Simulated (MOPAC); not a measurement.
**Run report: C$_{2}$H$_{5}$P, frequency calculation (part 1 of 2)**

- system: C$_{2}$H$_{5}$P (vinyl phosphine), SMILES C=CP
- method: PM3, closed shell, COSMO solvent methanol (MOPAC 23.2.5)

The geometry was optimised with PM3.

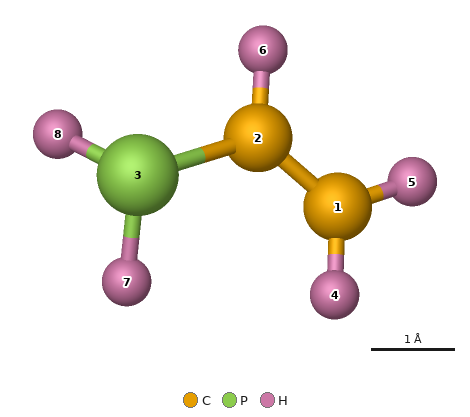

Fig. 1: The structure (ball-and-stick view, seen at a tilt; atoms are numbered from 1 in the order of the input). Bond lengths as drawn: C–C 1.32 Å, C–H 1.09 Å, C–P 1.82 Å and H–P 1.33 Å.

Input (mol.mop)
```
PM3 PRECISE EPS=32.6 THERMO(300,900,200) FORCE THREADS=1 AUX(PRECISION=6)
job C2H5P
C=CP
C     -0.445388 +1     0.806986 +1    -0.853125 +1
C     -0.262819 +1     0.343838 +1     0.371767 +1
P      1.130625 +1    -0.721881 +1     0.873233 +1
H      0.174604 +1     0.514687 +1    -1.698222 +1
H     -1.230163 +1     1.513404 +1    -1.113500 +1
H     -0.903108 +1     0.649241 +1     1.200827 +1
H      1.415086 +1    -1.353048 +1    -0.264322 +1
H      0.476375 +1    -1.691141 +1     1.506057 +1
```

Hardware: 1 thread of Intel Xeon (Granite Rapids), 192 GiB of memory available, shared host.

Launch command:
```bash
mopac mol.mop
```

The program's output
```
MOPAC v23.2.5
PM3 CALCULATION RESULTS

 *  PM3        - The PM3 Hamiltonian to be used
 *  EPS=32.6   - USE COSMO IMPLICIT SOLVATION MODEL
 *  PRECISE    - TIGHTER CRITERIA TO BE USED
 *  FORCE      - FORCE CALCULATION SPECIFIED
 *  THREADS=1  - MULTI-THREADING NOT USED
 *  AUX        - OUTPUT AUXILIARY INFORMATION
 *  THERMO     - THERMODYNAMIC QUANTITIES TO BE CALCULATED
PM3 PRECISE EPS=32.6 THERMO(300,900,200) FORCE THREADS=1 AUX(PRECISION=6)
 job C2H5P
 C=CP
   ATOM   CHEMICAL          X               Y               Z
  NUMBER   SYMBOL      (ANGSTROMS)     (ANGSTROMS)     (ANGSTROMS)

     1       C         -0.44538800  *   0.80698600  *  -0.85312500  *
     2       C         -0.26281900  *   0.34383800  *   0.37176700  *
     3       P          1.13062500  *  -0.72188100  *   0.87323300  *
     4       H          0.17460400  *   0.51468700  *  -1.69822200  *
     5       H         -1.23016300  *   1.51340400  *  -1.11350000  *
     6       H         -0.90310800  *   0.64924100  *   1.20082700  *
     7       H          1.41508600  *  -1.35304800  *  -0.26432200  *
     8       H          0.47637500  *  -1.69114100  *   1.50605700  *

          CARTESIAN COORDINATES

    NO.       ATOM           X           Y           Z

     1         C         -0.4454      0.8070     -0.8531
     2         C         -0.2628      0.3438      0.3718
     3         P          1.1306     -0.7219      0.8732
     4         H          0.1746      0.5147     -1.6982
     5         H         -1.2302      1.5134     -1.1135
     6         H         -0.9031      0.6492      1.2008
     7         H          1.4151     -1.3530     -0.2643
     8         H          0.4764     -1.6911      1.5061

           Empirical Formula: C2 H5 P  =     8 atoms

      MOLECULAR POINT GROUP   :   C1

      RHF CALCULATION, NO. OF DOUBLY OCCUPIED LEVELS = 9

          HEAT OF FORMATION =      15.898664 KCALS/MOLE

          CARTESIAN COORDINATE DERIVATIVES

   NUMBER  ATOM         X            Y            Z

     1       C      0.014377     0.006480     0.044264
     2       C      0.011977     0.051085     0.068539
     3       P      0.004192     0.013039    -0.060339
     4       H     -0.011824    -0.013131    -0.018756
     5       H     -0.003464    -0.004141    -0.016059
     6       H     -0.014024    -0.032122    -0.006868
     7       H      0.000743    -0.018712    -0.017927
     8       H     -0.001978    -0.002498     0.007146

 DIPOLE           X         Y         Z       TOTAL
 POINT-CHG.     0.714     0.768     0.966     1.425
 HYBRID        -1.071    -0.771    -2.236     2.596
 SUM           -0.357    -0.003    -1.270     1.320

          GRADIENT NORM =   0.12825

          MOLECULAR WEIGHT =   60.04

          ROTATIONAL CONSTANTS IN CM(-1)

          A =    1.40176121   B =    0.18412998   C =    0.16691570

           PRINCIPAL MOMENTS OF INERTIA IN UNITS OF 10**(-40)*GRAM-CM**2

          A =       19.9697   B =      152.0271   C =      167.7059

          ORIENTATION OF MOLECULE IN FORCE CALCULATION

    NO.       ATOM         X         Y         Z

     1          C      -1.5697   -0.8219    0.0256
     2          C      -0.2475   -0.8219    0.0256
     3          P       0.7828    0.6839    0.0256
     4          H      -2.1646    0.0843   -0.0687
     5          H      -2.1667   -1.7263    0.1168
     6          H       0.3251   -1.7463    0.1160
     7          H      -0.0107    1.5579   -0.5907
     8          H       1.6182    0.4036   -0.9701

    FIRST DERIVATIVES WILL BE USED IN THE CALCULATION OF SECOND DERIVATIVES

          ESTIMATED TIME TO COMPLETE CALCULATION =        0.38 SECONDS

    FOR POINT-GROUP C1   THERE ARE   1 UNIQUE SYMMETRY FUNCTIONS.

 STEP:   1 TIME =     0.01 SECS, INTEGRAL =      0.01 TIME LEFT: 172799.99
 STEP:   2 TIME =     0.02 SECS, INTEGRAL =      0.02 TIME LEFT: 172799.98
 STEP:   3 TIME =     0.01 SECS, INTEGRAL =      0.03 TIME LEFT: 172799.97
 STEP:   4 TIME =     0.01 SECS, INTEGRAL =      0.04 TIME LEFT: 172799.96
 STEP:   5 TIME =     0.01 SECS, INTEGRAL =      0.05 TIME LEFT: 172799.95
 STEP:   6 TIME =     0.01 SECS, INTEGRAL =      0.06 TIME LEFT: 172799.94
 STEP:   7 TIME =     0.01 SECS, INTEGRAL =      0.07 TIME LEFT: 172799.93
 STEP:   8 TIME =     0.01 SECS, INTEGRAL =      0.07 TIME LEFT: 172799.93
 STEP:   9 TIME =     0.01 SECS, INTEGRAL =      0.08 TIME LEFT: 172799.92
 STEP:  10 TIME =     0.01 SECS, INTEGRAL =      0.09 TIME LEFT: 172799.91
 STEP:  11 TIME =     0.01 SECS, INTEGRAL =      0.10 TIME LEFT: 172799.90
 STEP:  12 TIME =     0.01 SECS, INTEGRAL =      0.11 TIME LEFT: 172799.89
 STEP:  13 TIME =     0.01 SECS, INTEGRAL =      0.12 TIME LEFT: 172799.88
 STEP:  14 TIME =     0.01 SECS, INTEGRAL =      0.12 TIME LEFT: 172799.88
 STEP:  15 TIME =     0.01 SECS, INTEGRAL =      0.14 TIME LEFT: 172799.86
 STEP:  16 TIME =     0.01 SECS, INTEGRAL =      0.14 TIME LEFT: 172799.86
 STEP:  17 TIME =     0.01 SECS, INTEGRAL =      0.15 TIME LEFT: 172799.85
 STEP:  18 TIME =     0.01 SECS, INTEGRAL =      0.16 TIME LEFT: 172799.84
 STEP:  19 TIME =     0.01 SECS, INTEGRAL =      0.17 TIME LEFT: 172799.83
 STEP:  20 TIME =     0.01 SECS, INTEGRAL =      0.18 TIME LEFT: 172799.82
 STEP:  21 TIME =     0.01 SECS, INTEGRAL =      0.19 TIME LEFT: 172799.81
 STEP:  22 TIME =     0.01 SECS, INTEGRAL =      0.20 TIME LEFT: 172799.80
 STEP:  23 TIME =     0.01 SECS, INTEGRAL =      0.21 TIME LEFT: 172799.79
 STEP:  24 TIME =     0.01 SECS, INTEGRAL =      0.21 TIME LEFT: 172799.79

(To convert to Hartree/Bohr^2, multiply by (10^(-21) x N x a0^2)/(4.184 x 627.51) =  0.0642)

           FORCE MATRIX IN MILLIDYNES/ANGSTROM

                  C  1       C  2       P  3       H  4       H  5       H  6
 ------------------------------------------------------------------------------
     C    1  17.751018
     C    2  11.259744  15.830549
     P    3   0.402127   1.803522   3.993467
     H    4   5.022072   0.461752   0.073496   5.404370
     H    5   5.041586   0.497657   0.103459   0.430256   5.437316
     H    6   0.472830   4.971744   0.321496   0.130439   0.097783   5.287421
     H    7   0.027507   0.371909   1.482867   0.011649   0.010554   0.052214
     H    8   0.057828   0.368993   1.485033   0.014615   0.022624   0.015325

                  H  7       H  8
 ------------------------------
     H    7   1.546454
     H    8   0.235733   1.553195

          HEAT OF FORMATION =      15.898664 KCALS/MOLE

          ZERO POINT ENERGY      34.041 KCAL/MOL

           NORMAL COORDINATE ANALYSIS (Total motion = 1 Angstrom)

   Root No.       1         2         3         4         5         6         7         8

                 1 A       2 A       3 A       4 A       5 A       6 A       7 A       8 A

                 123.8     289.0     492.0     592.0     813.5     826.0     918.3     944.4

           1   -0.0051    0.0624    0.0043    0.0480   -0.0109   -0.0065    0.0007   -0.0041
           2   -0.0060    0.0818    0.0018    0.0256    0.0142   -0.0115   -0.0014   -0.0124
           3   -0.0326   -0.0046    0.0148   -0.0062   -0.0006    0.0039   -0.0084    0.0136
           4   -0.0054    0.0608    0.0049    0.0413   -0.0047   -0.0049    0.0002   -0.0035
           5    0.0062   -0.0625    0.0220    0.1319    0.0165   -0.0144   -0.0038    0.0087
           6    0.0454    0.0051   -0.0599    0.0234    0.0083    0.0181   -0.0374    0.0268
           7    0.0151   -0.0472   -0.0078   -0.0413    0.0121   -0.0070   -0.0009   -0.0029
           8   -0.0056   -0.0159   -0.0146   -0.0595   -0.0105   -0.0036   -0.0030   -0.0102
           9   -0.0063   -0.0006    0.0064   -0.0050   -0.0048   -0.0219    0.0089    0.0036
          10   -0.0086    0.1875   -0.0246   -0.0829   -0.1116    0.0500    0.0027    0.0597
          11   -0.0174    0.1631   -0.0418   -0.0525   -0.0499    0.0344    0.0237    0.0155
          12   -0.1229   -0.0312   -0.2175    0.0916    0.0292    0.0773    0.2225   -0.1319
          13   -0.0022   -0.0600    0.0343    0.1924    0.0773   -0.0607   -0.0012   -0.0645
          14   -0.0058    0.1659    0.0140   -0.0833   -0.0510    0.0139   -0.0030    0.0233
          15   -0.0108    0.0098    0.3350   -0.1398   -0.0395   -0.1100   -0.0376   -0.0417
          16   -0.0020    0.0174    0.0104    0.0690   -0.0774    0.0298    0.0007    0.0473
          17    0.0161   -0.0836    0.0408    0.1364   -0.0261    0.0138    0.0313    0.0220
          18    0.1304    0.0236    0.1185   -0.0344    0.0273    0.0895    0.3256   -0.1575
          19   -0.1110   -0.1356    0.0449    0.0556   -0.2241    0.1117    0.1132    0.1922
          20    0.0810   -0.0711    0.0654    0.0546   -0.2043    0.2226   -0.0097    0.0254
          21    0.2744    0.0235    0.0589    0.0270   -0.0215    0.1935   -0.1371   -0.1684
          22   -0.2150   -0.0279    0.0665   -0.0285    0.1500    0.2212   -0.0973   -0.0548
          23    0.0950    0.0839    0.0859   -0.1032    0.2875    0.1332    0.1107    0.2723
          24   -0.2289   -0.0120    0.0470    0.0037    0.0602    0.1603   -0.0995   -0.0932

   Root No.       9        10        11        12        13        14        15        16

                 9 A      10 A      11 A      12 A      13 A      14 A      15 A      16 A

                 973.1    1030.6    1140.4    1308.3    1576.1    1627.5    1822.0    3084.7

           1    0.0090   -0.0001   -0.0263   -0.0220   -0.0008    0.0057   -0.2186    0.0028
           2    0.0473   -0.0052    0.0497    0.0033   -0.0011    0.0004   -0.0005    0.0117
           3    0.0031   -0.0818   -0.0046   -0.0002    0.0002   -0.0000   -0.0002   -0.0012
           4    0.0076    0.0001   -0.0178   -0.0441   -0.0001   -0.0029    0.2238    0.0375
           5   -0.0472    0.0004   -0.0590   -0.0070   -0.0026   -0.0020    0.0147   -0.0517
           6    0.0089    0.0489    0.0040    0.0005    0.0028   -0.0009   -0.0011    0.0050
           7   -0.0056   -0.0017    0.0037    0.0017    0.0002    0.0178   -0.0016   -0.0001
           8    0.0067   -0.0018   -0.0018    0.0008   -0.0081   -0.0119   -0.0014   -0.0005
           9   -0.0013   -0.0025    0.0010   -0.0001    0.0172   -0.0053    0.0001    0.0000
          10   -0.2058   -0.0144   -0.1670    0.3598   -0.0025   -0.0057   -0.0140   -0.0010
          11   -0.1029    0.0218   -0.0392    0.2301   -0.0012   -0.0071    0.1672    0.0027
          12   -0.0349    0.2694    0.0029   -0.0244    0.0014    0.0009   -0.0152   -0.0003
          13    0.2063    0.0121    0.0897    0.3870   -0.0040   -0.0018   -0.0218   -0.0896
          14   -0.0912    0.0289   -0.0280   -0.2437   -0.0002    0.0058   -0.1621   -0.1447
          15   -0.0209    0.3423    0.0037    0.0258   -0.0005    0.0004    0.0132    0.0146
          16   -0.1443   -0.0056    0.4999   -0.0029   -0.0110    0.0033    0.0561   -0.3856
          17   -0.1442   -0.0211    0.2542    0.0209   -0.0106    0.0004   -0.1380    0.6335
          18   -0.0187   -0.1355   -0.0175   -0.0018   -0.0001   -0.0009    0.0115   -0.0608
          19    0.1502    0.0462   -0.0257   -0.0103   -0.2700   -0.2416    0.0035    0.0012
          20    0.1112    0.0260   -0.0239   -0.0000    0.3629    0.3097    0.0277    0.0032
          21   -0.0073   -0.0096   -0.0080   -0.0047   -0.2360   -0.2014   -0.0097   -0.0004
          22   -0.0317    0.0130    0.0142    0.0031    0.2935   -0.3340   -0.0358   -0.0014
          23    0.0189    0.0586    0.0025    0.0117   -0.0584    0.0754   -0.0203   -0.0013
          24   -0.0223    0.0022   -0.0041    0.0045   -0.3270    0.3760    0.0135    0.0006

   Root No.      17        18

                17 A      18 A

                3117.8    3132.4

           1    0.0188   -0.0421
           2   -0.0601   -0.0220
           3    0.0062    0.0021
           4    0.0003    0.0120
           5   -0.0044   -0.0087
           6    0.0004    0.0009
           7    0.0001    0.0000
           8    0.0000   -0.0001
           9    0.0000    0.0000
          10   -0.3408    0.1207
          11    0.5204   -0.2136
          12   -0.0542    0.0222
          13    0.1452    0.3020
          14    0.1975    0.4774
          15   -0.0199   -0.0481
          16   -0.0352   -0.0643
          17    0.0493    0.1039
          18   -0.0047   -0.0101
          19    0.0010   -0.0003
          20    0.0003    0.0010
          21   -0.0001   -0.0004
          22   -0.0000    0.0001
          23    0.0001   -0.0001
          24    0.0001   -0.0004

           MASS-WEIGHTED COORDINATE ANALYSIS (NORMAL COORDINATES)

   Root No.       1         2         3         4         5         6         7         8

                 1 A       2 A       3 A       4 A       5 A       6 A       7 A       8 A

                 123.8     289.0     492.0     592.0     813.5     826.0     918.3     944.4

           1   -0.0333    0.3296    0.0286    0.2223   -0.0748   -0.0446    0.0051   -0.0298
           2   -0.0386    0.4321    0.0122    0.1185    0.0981   -0.0788   -0.0096   -0.0904
           3   -0.2119   -0.0243    0.0992   -0.0286   -0.0039    0.0270   -0.0591    0.0991
           4   -0.0349    0.3212    0.0331    0.1912   -0.0325   -0.0339    0.0012   -0.0255
           5    0.0401   -0.3298    0.1476    0.6104    0.1134   -0.0991   -0.0265    0.0630
           6    0.2946    0.0270   -0.4023    0.1084    0.0569    0.1247   -0.2623    0.1953
           7    0.1574   -0.4002   -0.0846   -0.3072    0.1337   -0.0776   -0.0106   -0.0340
           8   -0.0582   -0.1350   -0.1572   -0.4423   -0.1159   -0.0393   -0.0336   -0.1194
           9   -0.0659   -0.0055    0.0687   -0.0371   -0.0531   -0.2420    0.0997    0.0422
          10   -0.0161    0.2869   -0.0479   -0.1111   -0.2227    0.0997    0.0055    0.1259
          11   -0.0327    0.2495   -0.0813   -0.0704   -0.0996    0.0684    0.0482    0.0328
          12   -0.2311   -0.0477   -0.4232    0.1228    0.0583    0.1539    0.4521   -0.2783
          13   -0.0042   -0.0917    0.0668    0.2579    0.1542   -0.1208   -0.0025   -0.1360
          14   -0.0109    0.2538    0.0272   -0.1117   -0.1017    0.0276   -0.0061    0.0491
          15   -0.0203    0.0150    0.6518   -0.1875   -0.0788   -0.2191   -0.0764   -0.0879
          16   -0.0037    0.0266    0.0203    0.0926   -0.1543    0.0593    0.0015    0.0997
          17    0.0303   -0.1279    0.0794    0.1829   -0.0521    0.0275    0.0636    0.0464
          18    0.2452    0.0360    0.2306   -0.0461    0.0546    0.1782    0.6615   -0.3323
          19   -0.2088   -0.2074    0.0873    0.0746   -0.4471    0.2225    0.2301    0.4055
          20    0.1523   -0.1087    0.1272    0.0732   -0.4076    0.4433   -0.0198    0.0537
          21    0.5161    0.0359    0.1147    0.0362   -0.0428    0.3853   -0.2785   -0.3554
          22   -0.4044   -0.0426    0.1293   -0.0382    0.2991    0.4405   -0.1976   -0.1157
          23    0.1786    0.1284    0.1672   -0.1383    0.5736    0.2652    0.2249    0.5745
          24   -0.4306   -0.0183    0.0914    0.0050    0.1201    0.3192   -0.2022   -0.1965

   Root No.       9        10        11        12        13        14        15        16

                 9 A      10 A      11 A      12 A      13 A      14 A      15 A      16 A

                 973.1    1030.6    1140.4    1308.3    1576.1    1627.5    1822.0    3084.7
```

The MOPAC run behind this (8 atoms in its input) took 0.26 s (wall time) on one thread of Intel Xeon 6975P-C (Granite Rapids). The machine was shared, so the time is rough.
